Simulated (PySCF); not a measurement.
# C$_{7}$H$_{4}$F$_{2}$O (SMILES C=C1C(F)=CC(=O)C=C1F): what the fields show

Input

```
{"job": {"kind": "nmr", "xc": "PBE0", "basis": "pcSseg-1", "pop": false}, "charge": 0, "multiplicity": 1}
C      2.096200    -0.735500    -0.391500
C      0.826400    -0.421900    -0.021700
C      0.271700     0.893800    -0.132200
F      1.139800     1.856500    -0.363200
C     -1.029100     1.167900    -0.094500
C     -2.028100     0.166500     0.343600
O     -3.201200     0.401300     0.440400
C     -1.451600    -1.147200     0.668300
C     -0.144300    -1.380600     0.411600
F      0.358700    -2.646000     0.579900
H      2.386000    -1.743300    -0.112700
H      2.817900    -0.032700    -0.718500
H     -1.390900     2.147800    -0.293000
H     -2.109600    -1.920100     1.028100
```

Run with:

```sh
OMP_NUM_THREADS=1 python probes_run.py task.json out
```

Geometry: GFN2-xTB, MD frame at 250 fs, 200 K.

All numbers below come from PBE0/pcSseg-1, SCF density, gas phase, non-relativistic in PySCF 2.14.0.

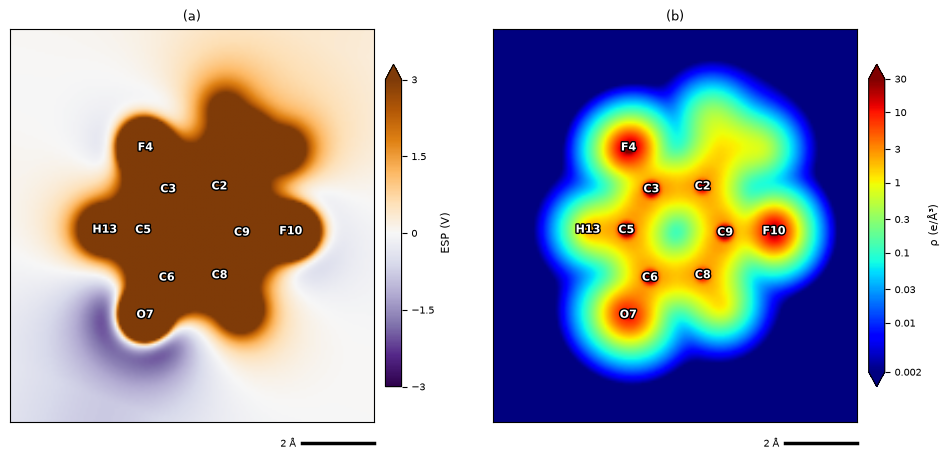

Figure 1. (a) electrostatic potential; (b) total electron density on the plane of atoms C3, C5 and H13.

### Read the bonding off the picture.

The section cuts through C, F, O and H sites. C–O (1.20 Å): the density is about 3.3 e/Å³ at the midpoint. C–F (1.32 Å): the density is about 2.5 e/Å³ at the midpoint. C–C (1.33 Å): ρ is about 2.3 e/Å³ halfway. C–H (1.06 Å): the density is about 2.1 e/Å³ at the midpoint. C–F (1.37 Å): ρ at the midpoint is about 2.1 e/Å³, with its minimum of 1.7 e/Å³ about 0.5 Å from C. In this plane, outside the dense part of the molecule, the potential is most negative (−2.0 V) near O7.

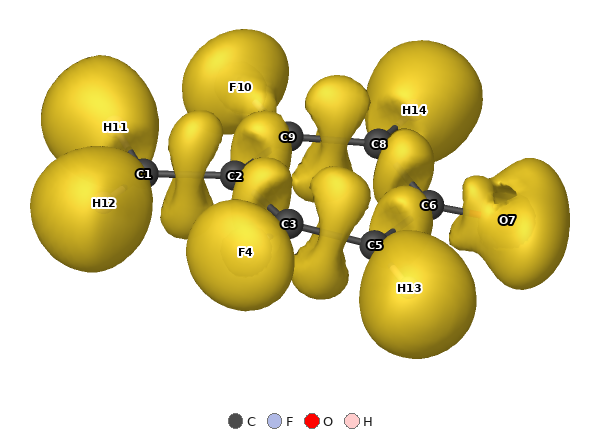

Figure 2. Isosurface of the ELF at 0.75 (yellow), seen at an oblique angle. Core shells and regions of very low density are left out.

### Where are the electrons localised?

The ELF exceeds this value in seven regions between bonded C–C atoms (shared pairs), four regions around hydrogen nuclei, two regions on F in which the atom's valence shell and bonds are merged and one region on O in which the atom's valence shell and bonds are merged. Profiles from the grid: C–O (1.20 Å): the ELF peaks at about 0.85 between the atoms (a multiple bond). C–F (1.32 Å): the ELF peaks at about 0.85 between the atoms: a shared but strongly polarised pair.

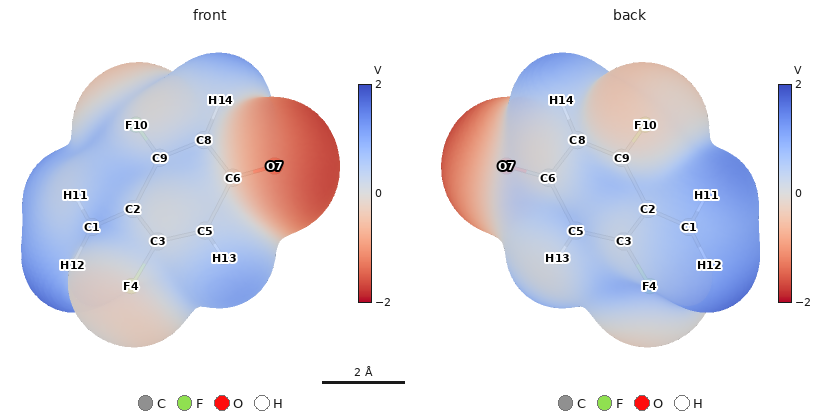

Figure 3. The molecular electrostatic potential painted on the density surface at 0.002 e/bohr³, seen from the front and from behind; the colour scale runs from red (negative) to blue (positive).

### Describe the electrostatic potential map.

The most negative region (about −1.7 V) lies over O7, the most positive (about +1.5 V) over H12. O7 is a likely acceptor of a hydrogen bond.

The PBE0/pcSseg-1 NMR shielding run behind this (14 atoms in its input) needed 57 s (wall time) on one thread of Arm Neoverse N1, with a peak memory of 0.84 GiB. The host was shared, so the time is rough.
